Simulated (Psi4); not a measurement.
**TPSS/cc-pVTZ run of SiHCl (SMILES [SiH]Cl)**

Aim: the vertical singlet–triplet gap of SiHCl at TPSS/cc-pVTZ, from 2 runs. The job is set up through a Python script.

The calculation is run with Psi4 1.11.

5 further runs of the same task are left out: 3 that didn't finish, 2 set aside as unsound or not needed.

### 1 The structure to begin with

SiHCl: 3 atoms, total charge 0, spin state singlet. As SMILES, `[SiH]Cl`. The shape is that of a PBE0-D4/def2-TZVP optimisation.

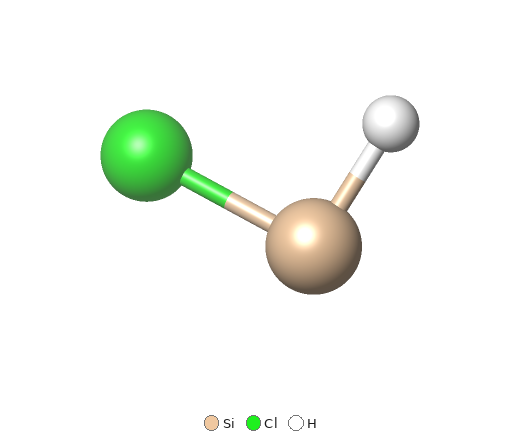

The structure, seen from a chosen angle (silicon light orange, chlorine green, hydrogen white).

### 2 Energy and forces at TPSS/cc-pVTZ

run.py reads:

```python
import psi4

psi4.set_memory(2200000000)
psi4.set_num_threads(1)
psi4.core.set_output_file('psi4.out', False)

molecule = psi4.geometry("""
0 1
Si    -0.548300     0.570970    -0.233910
Cl     1.275420     0.352820     0.736230
H     -0.727130    -0.923790    -0.502320
units angstrom
symmetry c1
no_reorient
no_com
""")

options = {'basis': 'cc-pVTZ', 'puream': True, 'e_convergence': 1e-09, 'd_convergence': 1e-08, 'scf_type': 'pk', 'dft_radial_points': 99, 'dft_spherical_points': 590}
psi4.set_options(options)

e = psi4.gradient('tpss')
print('gradient / Eh bohr^-1')
print(e.np.round(6))
```

On the command line:

```
$ python run.py
```

psi4.out:

```text
[...]
  Running in c1 symmetry.
[...]
  Nuclear repulsion =   68.835515998020284
[...]
  Multiplicity = 1
[...]
  Nalpha       = 16
  Nbeta        = 16
[...]
    Number of basis functions: 82
[...]
   @RKS iter   1:  -750.30818132047955   -2.18446e-01   4.11088e-03 ADIIS/DIIS
[...]
   @RKS iter  11:  -750.35573322507742   -1.25056e-12   3.26556e-09 DIIS
[...]
    Orbital Energies [Eh]
    ---------------------
    Doubly Occupied:
       1A   -101.027546     2A    -65.746804     3A     -9.254453
       4A     -7.031057     5A     -7.028706     6A     -7.025188
       7A     -5.160598     8A     -3.540991     9A     -3.535488
      10A     -3.529270    11A     -0.775266    12A     -0.470184
      13A     -0.349954    14A     -0.320638    15A     -0.308544
      16A     -0.222481
[...]
  @RKS Final Energy:  -750.35573322507742
   => Energetics <=
    Nuclear Repulsion Energy =             68.8355159980202842
    One-Electron Energy =               -1174.0234408012088352
    Two-Electron Energy =                 404.3483477948162772
    DFT Exchange-Correlation Energy =     -49.5161562167051841
    Empirical Dispersion Energy =           0.0000000000000000
    VV10 Nonlocal Energy =                  0.0000000000000000
    Total Energy =                       -750.3557332250774152
[...]
 Multipole Moments:
 ------------------------------------------------------------------------------------
     Multipole            Electronic (a.u.)      Nuclear  (a.u.)        Total (a.u.)
 ------------------------------------------------------------------------------------
 L = 1.  Multiply by 2.5417464519 to convert [e a0] to [Debye]
 Dipole X            :        -25.3796641           25.0933142           -0.2863499
 Dipole Y            :        -24.7631480           24.6944308           -0.0687172
 Dipole Z            :        -16.6781273           16.5140332           -0.1640941
 Magnitude           :                                                    0.3371131
[...]
  -Total Gradient:
     Atom            X                  Y                   Z
    ------   -----------------  -----------------  -----------------
       1        0.006733890829    -0.000880763123     0.003573535777
       2       -0.006959261700     0.000668906180    -0.003720717400
       3        0.000226066404     0.000212613930     0.000147647647
[...]
```

The script printed:

```text
gradient / Eh bohr^-1
[[ 0.006734 -0.000881  0.003574]
 [-0.006959  0.000669 -0.003721]
 [ 0.000226  0.000213  0.000148]]
```

It took 80 s on 1 thread of Intel Xeon at 2.50GHz (Skylake/Cascade Lake), shared host; peak memory 1.4 GiB.

### 3 The triplet at the same level

clhsi.xyz reads:

```xyz
3
ClHSi
Si    -0.548300     0.570970    -0.233910
Cl     1.275420     0.352820     0.736230
H     -0.727130    -0.923790    -0.502320
```

job.py reads:

```python
import psi4

psi4.set_memory('2200 MB')
psi4.set_num_threads(1)
psi4.core.set_output_file('run.log', False)

with open('clhsi.xyz') as f:
    atoms = ''.join(f.readlines()[2:])
m = psi4.geometry('0 3\n' + atoms + 'symmetry c1\nno_reorient\nno_com')

psi4.set_options({
    'reference': 'uks',
    'puream': True,
    'e_convergence': 1e-09,
    'd_convergence': 1e-08,
    'scf_type': 'pk',
    'dft_radial_points': 99,
    'dft_spherical_points': 590,
    'maxiter': 100,
})

E = psi4.gradient('tpss/cc-pVTZ', molecule=m)
print('gradient / Eh bohr^-1')
print(E.np.round(6))
```

On the command line:

```
$ python job.py
```

run.log:

```text
[...]
  Running in c1 symmetry.
[...]
  Nuclear repulsion =   68.835515998020284
[...]
  Multiplicity = 3
[...]
  Nalpha       = 17
  Nbeta        = 15
[...]
    Number of basis functions: 82
[...]
   @UKS iter   1:  -750.24936808069936   -1.59633e-01   4.10666e-03 ADIIS/DIIS
[...]
   @UKS iter  13:  -750.30235852582132   -3.41061e-13   3.26491e-09 DIIS
[...]
   @S^2 Observed:                2.004325372E+00
[...]
    Orbital Energies [Eh]
    ---------------------
    Alpha Occupied:
       1A   -101.030083     2A    -65.750698     3A     -9.256324
       4A     -7.034503     5A     -7.028834     6A     -7.028270
       7A     -5.166116     8A     -3.543150     9A     -3.541515
      10A     -3.540171    11A     -0.778033    12A     -0.489778
      13A     -0.364990    14A     -0.321770    15A     -0.319733
      16A     -0.266281    17A     -0.169251
    Alpha Virtual:
      18A     -0.046889    19A      0.007695    20A      0.120848
      21A      0.140210    22A      0.149752    23A      0.163294
      24A      0.178766    25A      0.192821    26A      0.215353
[...]
  @UKS Final Energy:  -750.30235852582132
   => Energetics <=
    Nuclear Repulsion Energy =             68.8355159980202842
    One-Electron Energy =               -1173.8847030001556959
    Two-Electron Energy =                 404.2673767109708933
    DFT Exchange-Correlation Energy =     -49.5205482346568715
    Empirical Dispersion Energy =           0.0000000000000000
    VV10 Nonlocal Energy =                  0.0000000000000000
    Total Energy =                       -750.3023585258213188
[...]
 Multipole Moments:
 ------------------------------------------------------------------------------------
     Multipole            Electronic (a.u.)      Nuclear  (a.u.)        Total (a.u.)
 ------------------------------------------------------------------------------------
 L = 1.  Multiply by 2.5417464519 to convert [e a0] to [Debye]
 Dipole X            :        -25.4994984           25.0933142           -0.4061842
 Dipole Y            :        -24.6046461           24.6944308            0.0897846
 Dipole Z            :        -16.7253971           16.5140332           -0.2113639
 Magnitude           :                                                    0.4666065
[...]
  -Total Gradient:
     Atom            X                  Y                   Z
    ------   -----------------  -----------------  -----------------
       1       -0.006300155193     0.019773815553    -0.001177599869
       2       -0.005239513147    -0.009810046682    -0.003980009237
       3        0.011542754899    -0.009962156419     0.005159477513
[...]
```

On the terminal:

```text
gradient / Eh bohr^-1
[[-0.0063    0.019774 -0.001178]
 [-0.00524  -0.00981  -0.00398 ]
 [ 0.011543 -0.009962  0.005159]]
```

Run time: 1.7 min. Hardware: 1 thread of Intel Xeon at 2.50GHz (Skylake/Cascade Lake), shared host; peak memory 1.4 GiB.

### 4 What came out

At TPSS/cc-pVTZ:

| quantity | value |
| --- | --- |
| singlet: total energy | -750.35573 Eh |
| singlet: dipole moment | 0.86 D |
| singlet: HOMO energy | -6.05 eV |
| singlet: LUMO energy | -3.74 eV |
| singlet: HOMO–LUMO gap | 2.32 eV |
| singlet: largest force on an atom | 0.407 eV/Å |
| triplet: total energy | -750.30236 Eh |
| triplet: dipole moment | 1.19 D |
| triplet: HOMO energy (highest over α and β) | -4.61 eV |
| triplet: ⟨S²⟩ | 2.004 |
| triplet: largest force on an atom | 1.069 eV/Å |
| vertical energy of the triplet above the singlet | 1.452 eV |

What this shows: At this shape the triplet lies 1.45 eV (33 kcal/mol) above the singlet. The largest force (singlet) is 0.41 eV/Å: the shape isn't a stationary point for this species at this level.
